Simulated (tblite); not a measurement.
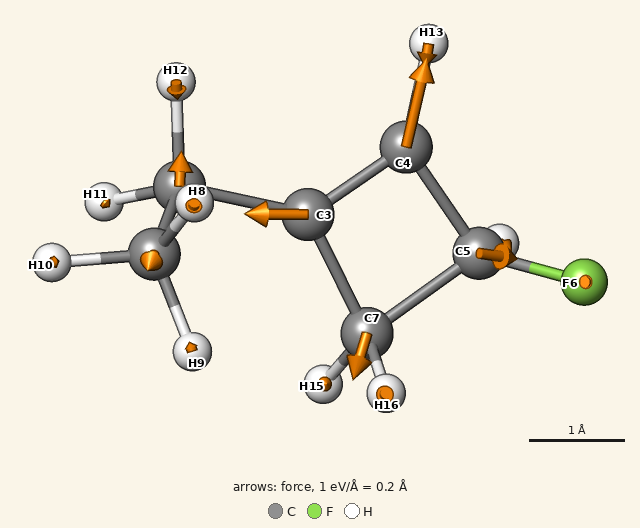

Starting geometry of C6H9F with the computed forces as orange arrows. A ball-and-stick model, seen at a tilt.

Method: GFN2-xTB geometry optimisation, gas phase (tblite). 

Q: Is this structure relaxed? If not, where do the atoms go?

A: It isn't relaxed: the largest force vector, on a C atom, is 4.89 eV/Å. The final displacements have little in common with the starting forces (cosine between the two patterns 0.21). After 61 geometry steps the energy has fallen by 53.1 kJ/mol. An H atom moves most after the best rigid fit: 0.36 Å. Largest moves by element: H 0.36 Å, F 0.13 Å, C 0.10 Å. Near-neighbour distances that change, for instance: C–C 1.438 → 1.504 Å, C–C 1.491 → 1.549 Å, C–H 1.123 → 1.073 Å, C–H 1.138 → 1.092 Å. Among the angles between lasting bonds that change: F–C–H 113.7° → 106.4°, C–C–H 110.2° → 116.4°, C–C–H 108.8° → 115.0°. Groups turn about C–C by about 25°. Cost: 0.5 s on 1 thread of Arm Neoverse N1, on a shared host.
